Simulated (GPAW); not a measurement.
## C(111), 5 bilayers, H below, Cl above: work function by functional and basis

Aim: the work function of both faces of C(111), 5 bilayers, H below, Cl above, and its spread over functionals and bases.

Main program and level: GPAW 26.7.0; GPAW, PAW setups; slab in vacuum, relaxation, in the first sound run; inputs show where later runs differ.

## (1) The structure

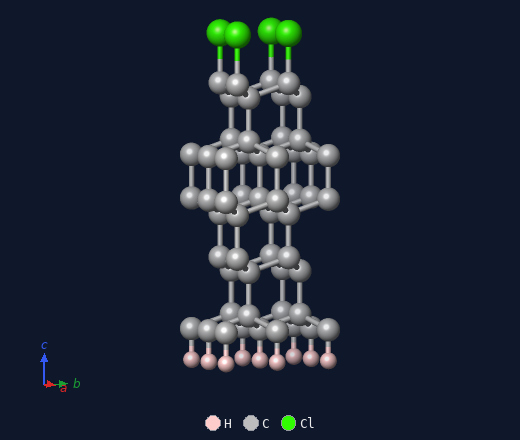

The starting structure, seen from the side, with the c axis up (hydrogen pink, carbon light grey, chlorine green). 2×2×1 cells are drawn. Some periodic images of atoms are drawn too.

The cell holds 12 atoms: 1 H, 10 C and 1 Cl. Cell: a = 2.524 Å, b = 2.524 Å, c = 29.630 Å, α = 90.0°, β = 90.0°, γ = 120.0°. Vacuum lies along c.

## (2) Relaxing the atoms

Forces are removed first; all later runs use this geometry.

File run.py:

```python
import json
import numpy as np
from ase import Atoms
from ase.constraints import FixAtoms
from ase.optimize import BFGS
from gpaw import GPAW, PW

slab = Atoms(
    ['H', 'C', 'C', 'C', 'C', 'C', 'C', 'C', 'C', 'C', 'C', 'Cl'],
    positions=[
        [0.00000, 0.00000, 9.00000],
        [0.00000, 0.00000, 10.10000],
        [0.00000, 1.45745, 10.61529],
        [0.00000, 1.45745, 12.16114],
        [1.26219, 0.72872, 12.67643],
        [1.26219, 0.72872, 14.22228],
        [0.00000, 0.00000, 14.73757],
        [0.00000, 0.00000, 16.28342],
        [0.00000, 1.45745, 16.79871],
        [0.00000, 1.45745, 18.34456],
        [1.26219, 0.72872, 18.85985],
        [1.26219, 0.72872, 20.62985]],
    cell=[[2.52437, 0.0, 0.0], [-1.26219, 2.18617, 0.0], [0.0, 0.0, 29.62985]],
    pbc=[True, True, False])

slab.calc = GPAW(mode=PW(500), xc='PBE', kpts={'size': (14, 14, 1), 'gamma': True},
                 occupations={'name': 'fermi-dirac', 'width': 0.1}, nbands='160%',
                 convergence={'density': 1e-05}, maxiter=200,
                 poissonsolver={'dipolelayer': 'xy'},
                 symmetry={'tolerance': 1e-3}, txt='slab.txt')
result = {}
slab.set_constraint(FixAtoms([]))
path = []
opt = BFGS(slab, maxstep=0.2)
opt.attach(lambda: path.append((slab.get_potential_energy(), slab.positions.tolist(), slab.get_forces().tolist())))
result['relaxed'] = bool(opt.run(fmax=0.03, steps=40))
result['path'] = path
energy = slab.get_potential_energy()
fermi = slab.calc.get_fermi_level()
v = slab.calc.get_electrostatic_potential().mean((0, 1)) - fermi
n = slab.calc.get_pseudo_density().mean((0, 1))
L = slab.cell[2, 2]
z = np.arange(len(v)) * L / len(v)
low, high = slab.positions[:, 2].min(), slab.positions[:, 2].max()
below, above = np.interp([low - 6.8, high + 6.8], z, v)
slopes = [np.interp(x, z, np.gradient(v, z)) for x in (low - 6.8, high + 6.8)]
eps = np.array([[slab.calc.get_eigenvalues(k, s) for k in range(len(slab.calc.get_ibz_k_points()))]
                for s in range(slab.calc.get_number_of_spins())]) - fermi
top, bottom = eps[eps < 0].max(), eps[eps > 0].min()
dipole = slab.get_dipole_moment()[2]
print(f'energy {energy:.4f} eV, Fermi level {fermi:.4f} eV, dipole {dipole:.5f} e A')
print(f'potential 6.8 A off the faces, from the Fermi level: lower {below:.4f} eV, upper {above:.4f} eV')
print(f'slope of the potential there: lower {slopes[0]:.5f}, upper {slopes[1]:.5f} eV/A')
print(f'nearest levels on the mesh: {top:.4f} and {bottom:.4f} eV')
print('magnetic moment', round(slab.get_magnetic_moment(), 3))
result.update(energy=energy, fermi=fermi, dipole=dipole, below=below, above=above, slopes=slopes, edges=[top, bottom],
              z=z.tolist(), v=v.tolist(), n=n.tolist(), positions=slab.positions.tolist(),
              forces=slab.get_forces(apply_constraint=False).tolist(), moments=slab.get_magnetic_moments().tolist())
json.dump(result, open('result.json', 'w'))
```

Started as:

```console
$ OMP_NUM_THREADS=1 OPENBLAS_NUM_THREADS=1 python run.py
```

Log:

```text
Step          Energy          fmax
BFGS:    0      -93.599774        1.041013
BFGS:    1      -93.615682        0.230379
BFGS:    2      -93.616609        0.096507
BFGS:    3      -93.616871        0.045533
BFGS:    4      -93.616982        0.036478
BFGS:    5      -93.617022        0.012680
energy -93.6064 eV, Fermi level 5.3112 eV, dipole -0.02211 e A
potential 6.8 A off the faces, from the Fermi level: lower 1.5943 eV, upper 2.3308 eV
slope of the potential there: lower -0.00285, upper 0.00032 eV/A
nearest levels on the mesh: -0.2574 and 0.0463 eV
magnetic moment 0.0
```

Wall time 18 min (1 thread of Arm Neoverse N1, shared host); peak memory 0.29 GiB.

The steps of the relaxation:

| step | energy less that of the first step (eV) | largest force (eV/Å) |
| --- | --- | --- |
| 1 | 0.0000 | 1.0410 |
| 2 | -0.0154 | 0.2304 |
| 3 | -0.0162 | 0.0965 |
| 4 | -0.0165 | 0.0455 |
| 5 | -0.0166 | 0.0365 |
| 6 | -0.0166 | 0.0127 |

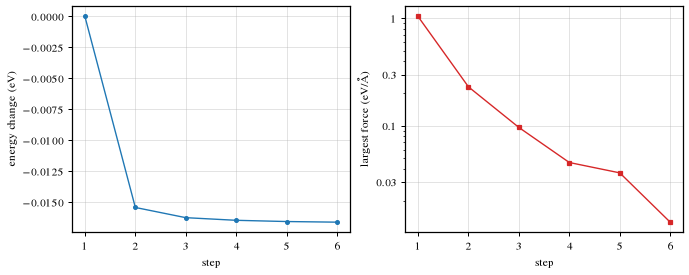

Energy and largest force along the relaxation.

The atoms that moved most (Å):

| atom | dx | dy | dz | length |
| --- | --- | --- | --- | --- |
| C2 | 0.000 | 0.000 | 0.014 | 0.014 |
| C3 | 0.000 | 0.000 | -0.013 | 0.013 |
| C10 | 0.000 | 0.000 | 0.011 | 0.011 |
| C11 | 0.000 | 0.000 | -0.008 | 0.008 |

This step gave:

```
dipole along the normal                    : -0.02211 e·Å
levels nearest the Fermi level on the mesh : -0.2574, 0.04630 eV from the Fermi level
upper work function                        : 2.331 eV
lower work function                        : 1.594 eV
```

The electrostatic potential energy of an electron (without an applied field's), less the Fermi level, planar mean oscillates, so the rows of the table below give means over windows of 2.08 Å about each position, cut where the curve ends. Its maxima inside the range that stand out by 2 % of the span (Å: eV): 9.3: -3.03, 11.4: -4.29, 13.4: -4.54, 15.6: -4.82, 17.6: -4.91, 19.7: -3.93. Its minima: 9.0: -3.81, 10.5: -25.1, 12.3: -24.6, 14.6: -24.9, 16.4: -25.2, 18.5: -25.7, 20.6: -33.4.

Table of electrostatic potential energy of an electron (without an applied field's), less the Fermi level, planar mean by z; means over each step:

| z (Å) | electrostatic potential energy of an electron (without an applied field's), less the Fermi level, planar mean (eV) |
| --- | --- |
| 1.04 | 1.63 |
| 3.12 | 1.59 |
| 5.20 | 1.52 |
| 7.28 | 1.04 |
| 9.36 | -8.68 |
| 11.44 | -15.0 |
| 13.52 | -15.1 |
| 15.60 | -15.4 |
| 17.68 | -15.6 |
| 19.76 | -16.0 |
| 21.84 | -3.13 |
| 23.92 | 2.29 |
| 26.00 | 2.33 |
| 28.08 | 2.33 |

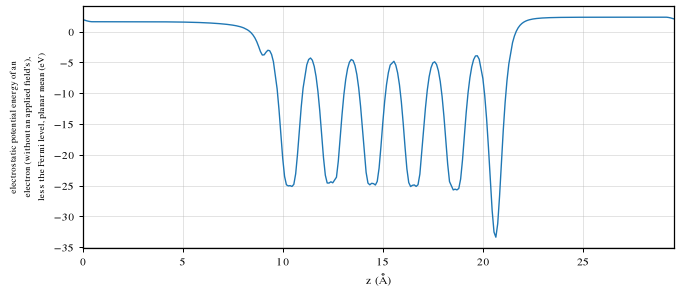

Electrostatic potential energy of an electron (without an applied field's), less the Fermi level, planar mean, plotted against z.

The pseudo valence density, planar mean oscillates, so the rows of the table below give means over windows of 2.04 Å about each position, cut where the curve ends. Its maxima inside the range that stand out by 2 % of the span (Å: e/Å³): 10.4: 1.11, 12.4: 1.10, 14.4: 1.09, 16.5: 1.09, 18.5: 1.08, 20.9: 0.857. Its minima: 11.3: 0.397, 13.5: 0.396, 15.6: 0.393, 17.6: 0.387, 19.6: 0.360.

Pseudo valence density, planar mean against z; means over each step:

| z (Å) | pseudo valence density, planar mean (e/Å³) |
| --- | --- |
| 3.06 | 6.0e-5 |
| 5.10 | 3.4e-4 |
| 7.14 | 0.00431 |
| 9.18 | 0.358 |
| 11.22 | 0.702 |
| 13.26 | 0.699 |
| 15.30 | 0.700 |
| 17.34 | 0.699 |
| 19.38 | 0.691 |
| 21.42 | 0.408 |
| 23.46 | 0.00178 |
| 25.50 | 5.1e-5 |

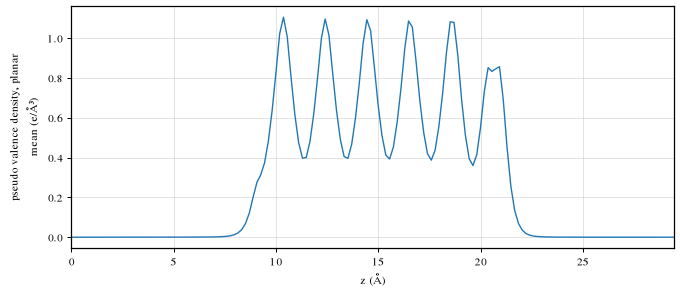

Pseudo valence density, planar mean against z.

The relaxation lowered the energy of the cell by 0.0166 eV (energies extrapolated to zero smearing; the optimiser's log prints free energies). The largest force left on a free atom is 0.013 eV/Å.

## (3) Plane waves, PBE

With the geometry fixed, the planar mean of the potential gives the vacuum level on each side.

This step: GPAW, PAW setups; slab in vacuum (GPAW 26.7.0).

Edit run.py of step 2 so:

```diff
@@ -3,4 +3,2 @@
 from ase import Atoms
-from ase.constraints import FixAtoms
-from ase.optimize import BFGS
 from gpaw import GPAW, PW
@@ -10,14 +8,14 @@
     positions=[
-        [0.00000, 0.00000, 9.00000],
-        [0.00000, 0.00000, 10.10000],
-        [0.00000, 1.45745, 10.61529],
-        [0.00000, 1.45745, 12.16114],
-        [1.26219, 0.72872, 12.67643],
-        [1.26219, 0.72872, 14.22228],
-        [0.00000, 0.00000, 14.73757],
-        [0.00000, 0.00000, 16.28342],
-        [0.00000, 1.45745, 16.79871],
-        [0.00000, 1.45745, 18.34456],
-        [1.26219, 0.72872, 18.85985],
-        [1.26219, 0.72872, 20.62985]],
+        [0.00000, 0.00000, 9.00452],
+        [-0.00000, 0.00000, 10.11381],
+        [0.00000, 1.45745, 10.60254],
+        [0.00000, 1.45745, 12.15709],
+        [1.26219, 0.72872, 12.67232],
+        [1.26219, 0.72872, 14.22100],
+        [0.00000, -0.00000, 14.73640],
+        [0.00000, 0.00000, 16.28492],
+        [0.00000, 1.45745, 16.79870],
+        [0.00000, 1.45745, 18.35510],
+        [1.26219, 0.72872, 18.85202],
+        [1.26219, 0.72872, 20.63057]],
     cell=[[2.52437, 0.0, 0.0], [-1.26219, 2.18617, 0.0], [0.0, 0.0, 29.62985]],
@@ -31,8 +29,2 @@
 result = {}
-slab.set_constraint(FixAtoms([]))
-path = []
-opt = BFGS(slab, maxstep=0.2)
-opt.attach(lambda: path.append((slab.get_potential_energy(), slab.positions.tolist(), slab.get_forces().tolist())))
-result['relaxed'] = bool(opt.run(fmax=0.03, steps=40))
-result['path'] = path
 energy = slab.get_potential_energy()
```

Log:

```text
energy -93.6064 eV, Fermi level 5.3120 eV, dipole -0.02226 e A
potential 6.8 A off the faces, from the Fermi level: lower 1.5911 eV, upper 2.3314 eV
slope of the potential there: lower -0.00284, upper 0.00032 eV/A
nearest levels on the mesh: -0.2572 and 0.0469 eV
magnetic moment 0.0
```

Wall time 8.3 min (1 thread); peak memory 0.28 GiB.

Numbers from this step:

* dipole along the normal: -0.02226 e·Å
* levels nearest the Fermi level on the mesh: -0.2572, 0.04693 eV from the Fermi level
* lower work function: 1.591 eV

The electrostatic potential energy of an electron (without an applied field's), less the Fermi level, planar mean oscillates, so the rows of the table below give means over windows of 2.08 Å about each position, cut where the curve ends. Its maxima inside the range that stand out by 2 % of the span (Å: eV): 9.3: -3.03, 11.4: -4.29, 13.4: -4.54, 15.6: -4.82, 17.6: -4.91, 19.7: -3.93. Its minima: 9.0: -3.81, 10.5: -25.1, 12.3: -24.6, 14.6: -24.9, 16.4: -25.2, 18.5: -25.7, 20.6: -33.4.

Table of electrostatic potential energy of an electron (without an applied field's), less the Fermi level, planar mean by z; means over each step:

| z (Å) | electrostatic potential energy of an electron (without an applied field's), less the Fermi level, planar mean (eV) |
| --- | --- |
| 1.04 | 1.63 |
| 3.12 | 1.58 |
| 5.20 | 1.51 |
| 7.28 | 1.03 |
| 9.36 | -8.68 |
| 11.44 | -15.0 |
| 13.52 | -15.1 |
| 15.60 | -15.4 |
| 17.68 | -15.6 |
| 19.76 | -16.0 |
| 21.84 | -3.13 |
| 23.92 | 2.29 |
| 26.00 | 2.33 |
| 28.08 | 2.33 |

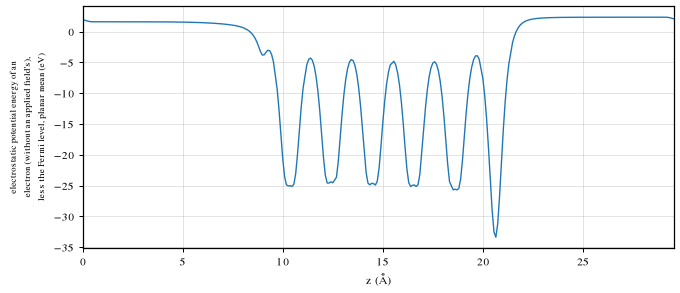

Electrostatic potential energy of an electron (without an applied field's), less the Fermi level, planar mean against z.

The pseudo valence density, planar mean oscillates, so the rows of the table below give means over windows of 2.04 Å about each position, cut where the curve ends. Its maxima inside the range that stand out by 2 % of the span (Å: e/Å³): 10.4: 1.11, 12.4: 1.10, 14.4: 1.09, 16.5: 1.09, 18.5: 1.08, 20.9: 0.857. Its minima: 11.3: 0.397, 13.5: 0.396, 15.6: 0.393, 17.6: 0.387, 19.6: 0.360.

Table of pseudo valence density, planar mean by z; means over each step:

(Unchanged from step 2.)

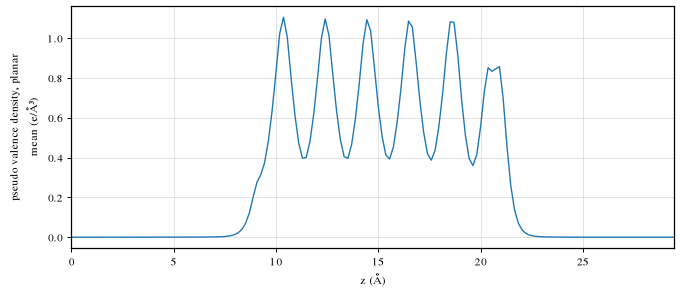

Pseudo valence density, planar mean against z.

The potential is flat to 0.003 eV/Å where it is read, so the vacuum is wide enough.

## (4) OptPBE vdW: xc = "optPBE-vdW"

The same geometry under optPBE-vdW, to see how far the functional moves the levels against the vacuum (the van der Waals functionals take revPBE setups).

Edit run.py of step 3 so:

```diff
@@ -23,3 +23,3 @@
 
-slab.calc = GPAW(mode=PW(500), xc='PBE', kpts={'size': (14, 14, 1), 'gamma': True},
+slab.calc = GPAW(mode=PW(500), xc='optPBE-vdW', kpts={'size': (14, 14, 1), 'gamma': True},
                  occupations={'name': 'fermi-dirac', 'width': 0.1}, nbands='160%',
```

Log:

```text
energy -115.0759 eV, Fermi level 5.0184 eV, dipole -0.02478 e A
potential 6.8 A off the faces, from the Fermi level: lower 1.9745 eV, upper 2.7972 eV
slope of the potential there: lower -0.00226, upper 0.00032 eV/A
nearest levels on the mesh: -0.2843 and 0.0448 eV
magnetic moment 0.0
```

The job ended after 8.7 min (1 thread; peak memory 0.44 GiB).

This step gave:

```
dipole along the normal                    : -0.02478 e·Å
levels nearest the Fermi level on the mesh : -0.2843, 0.04480 eV from the Fermi level
upper work function                        : 2.797 eV
lower work function                        : 1.975 eV
```

The electrostatic potential energy of an electron (without an applied field's), less the Fermi level, planar mean oscillates, so the rows of the table below give means over windows of 2.08 Å about each position, cut where the curve ends. Its maxima inside the range that stand out by 2 % of the span (Å: eV): 11.4: -4.20, 13.4: -4.46, 15.6: -4.76, 17.6: -4.86, 19.7: -3.89. Its minima: 10.5: -24.9, 12.3: -24.4, 14.6: -24.7, 16.4: -25.0, 18.5: -25.5, 20.6: -33.2.

The electrostatic potential energy of an electron (without an applied field's), less the Fermi level, planar mean by z; means over each step:

| z (Å) | electrostatic potential energy of an electron (without an applied field's), less the Fermi level, planar mean (eV) |
| --- | --- |
| 1.04 | 2.01 |
| 3.12 | 1.97 |
| 5.20 | 1.90 |
| 7.28 | 1.43 |
| 9.36 | -8.44 |
| 11.44 | -14.9 |
| 13.52 | -15.0 |
| 15.60 | -15.3 |
| 17.68 | -15.5 |
| 19.76 | -15.9 |
| 21.84 | -2.86 |
| 23.92 | 2.73 |
| 26.00 | 2.79 |
| 28.08 | 2.80 |

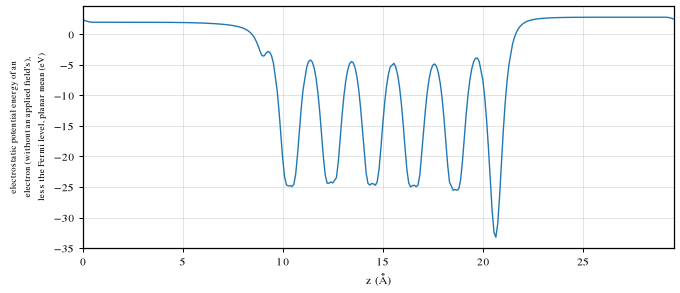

Electrostatic potential energy of an electron (without an applied field's), less the Fermi level, planar mean, plotted against z.

The pseudo valence density, planar mean oscillates, so the rows of the table below give means over windows of 2.04 Å about each position, cut where the curve ends. Its maxima inside the range that stand out by 2 % of the span (Å: e/Å³): 10.4: 1.11, 12.4: 1.10, 14.4: 1.10, 16.5: 1.09, 18.5: 1.09, 20.9: 0.857. Its minima: 11.3: 0.395, 13.5: 0.394, 15.6: 0.390, 17.6: 0.384, 19.6: 0.356.

Table of pseudo valence density, planar mean by z; means over each step:

| z (Å) | pseudo valence density, planar mean (e/Å³) |
| --- | --- |
| 3.06 | 5.5e-5 |
| 5.10 | 3.2e-4 |
| 7.14 | 0.00451 |
| 9.18 | 0.357 |
| 11.22 | 0.702 |
| 13.26 | 0.699 |
| 15.30 | 0.700 |
| 17.34 | 0.699 |
| 19.38 | 0.691 |
| 21.42 | 0.408 |
| 23.46 | 0.00209 |
| 25.50 | 8.3e-5 |

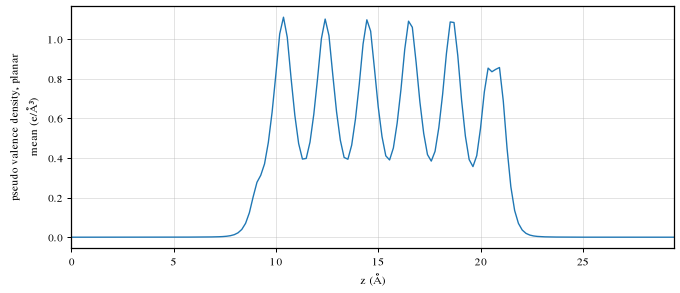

Pseudo valence density, planar mean against z.

Force by atom:

| atom | x (eV/Å) | y (eV/Å) | z (eV/Å) | size |
| --- | --- | --- | --- | --- |
| H1 | 0.000 | 0.000 | -0.039 | 0.039 |
| C2 | 0.000 | 0.000 | -0.118 | 0.118 |
| C3 | 0.000 | 0.000 | 0.017 | 0.017 |
| C4 | 0.000 | 0.000 | 0.009 | 0.009 |
| C5 | 0.000 | 0.000 | -0.003 | 0.003 |
| C6 | 0.000 | 0.000 | -0.012 | 0.012 |
| C7 | 0.000 | 0.000 | -0.012 | 0.012 |
| C8 | 0.000 | 0.000 | -0.010 | 0.010 |
| C9 | 0.000 | 0.000 | -0.009 | 0.009 |
| C10 | 0.000 | 0.000 | -0.010 | 0.010 |
| C11 | 0.000 | 0.000 | -0.078 | 0.078 |
| Cl12 | 0.000 | 0.000 | 0.264 | 0.264 |

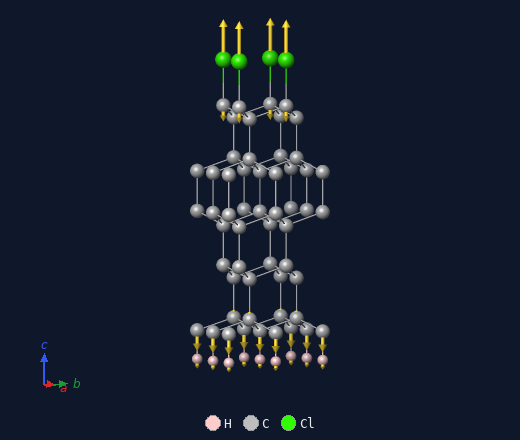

Force as arrows, the longest 0.264 eV/Å. 2×2×1 cells are drawn. Some periodic images of atoms are drawn too.

The upper face's work function is 2.797 eV, against 2.331 eV in the first plane-wave PBE run at this geometry.

## (5) Self-consistent run: xc = "RPBE"

The same geometry under RPBE, to see how far the functional moves the levels against the vacuum.

Edit run.py of step 4 so:

```diff
@@ -23,3 +23,3 @@
 
-slab.calc = GPAW(mode=PW(500), xc='optPBE-vdW', kpts={'size': (14, 14, 1), 'gamma': True},
+slab.calc = GPAW(mode=PW(500), xc='RPBE', kpts={'size': (14, 14, 1), 'gamma': True},
                  occupations={'name': 'fermi-dirac', 'width': 0.1}, nbands='160%',
```

Log:

```text
energy -88.3615 eV, Fermi level 5.4047 eV, dipole -0.02033 e A
potential 6.8 A off the faces, from the Fermi level: lower 1.5598 eV, upper 2.2376 eV
slope of the potential there: lower -0.00412, upper 0.00051 eV/A
nearest levels on the mesh: -0.2487 and 0.0343 eV
magnetic moment 0.0
```

Wall time 6.7 min (1 thread); peak memory 0.28 GiB.

Numbers from this step:

```yaml
dipole_along_the_normal: -0.02033 e·Å
levels_nearest_the_fermi_level_on_the_mesh: -0.2487, 0.03428 eV from the Fermi level
upper_work_function: 2.238 eV
lower_work_function: 1.560 eV
```

The upper face's work function is 2.238 eV, against 2.331 eV in the first plane-wave PBE run at this geometry.

## (6) Self-consistent run: xc = "revPBE"

The same geometry under revPBE, to see how far the functional moves the levels against the vacuum.

Edit run.py of step 5 so:

```diff
@@ -23,3 +23,3 @@
 
-slab.calc = GPAW(mode=PW(500), xc='RPBE', kpts={'size': (14, 14, 1), 'gamma': True},
+slab.calc = GPAW(mode=PW(500), xc='revPBE', kpts={'size': (14, 14, 1), 'gamma': True},
                  occupations={'name': 'fermi-dirac', 'width': 0.1}, nbands='160%',
```

Log:

```text
energy -89.1431 eV, Fermi level 5.4361 eV, dipole -0.01958 e A
potential 6.8 A off the faces, from the Fermi level: lower 1.5213 eV, upper 2.1755 eV
slope of the potential there: lower -0.00610, upper 0.00075 eV/A
nearest levels on the mesh: -0.2399 and 0.0256 eV
magnetic moment 0.0
```

It took 5.9 min on 1 thread; peak memory 0.28 GiB.

Numbers from this step:

| Item | Value |
| --- | --- |
| dipole along the normal | -0.01958 e·Å |
| levels nearest the Fermi level on the mesh | -0.2399, 0.02558 eV from the Fermi level |
| upper work function | 2.176 eV |
| lower work function | 1.521 eV |

The upper face's work function is 2.176 eV, against 2.331 eV in the first plane-wave PBE run at this geometry.

## (7) Self-consistent run: xc = "vdW-DF2"

The same geometry under vdW-DF2, to see how far the functional moves the levels against the vacuum (the van der Waals functionals take revPBE setups).

Edit run.py of step 6 so:

```diff
@@ -23,3 +23,3 @@
 
-slab.calc = GPAW(mode=PW(500), xc='revPBE', kpts={'size': (14, 14, 1), 'gamma': True},
+slab.calc = GPAW(mode=PW(500), xc='vdW-DF2', kpts={'size': (14, 14, 1), 'gamma': True},
                  occupations={'name': 'fermi-dirac', 'width': 0.1}, nbands='160%',
```

Log:

```text
energy -191.0878 eV, Fermi level 4.7907 eV, dipole -0.02665 e A
potential 6.8 A off the faces, from the Fermi level: lower 2.2754 eV, upper 3.1600 eV
slope of the potential there: lower -0.00775, upper 0.00548 eV/A
nearest levels on the mesh: -0.2704 and 0.0452 eV
magnetic moment 0.0
```

Run time: 16 min. Hardware: 1 thread; peak memory 0.44 GiB.

This step gave:

```
dipole along the normal                    : -0.02665 e·Å
levels nearest the Fermi level on the mesh : -0.2704, 0.04519 eV from the Fermi level
upper work function                        : 3.160 eV
lower work function                        : 2.275 eV
```

The upper face's work function is 3.160 eV, against 2.331 eV in the first plane-wave PBE run at this geometry.

(Part 1 of 2 ends here.)

[Logs are printed without paths, hosts, clocks, repeated set-up lines and the standing remarks that a program may print on its own settings, such as how far it seeks lower states.]

[Hosts, paths, dates, database ids (printed as entryN), source tags and the programs' standing remarks are cut or masked in the printed files.]
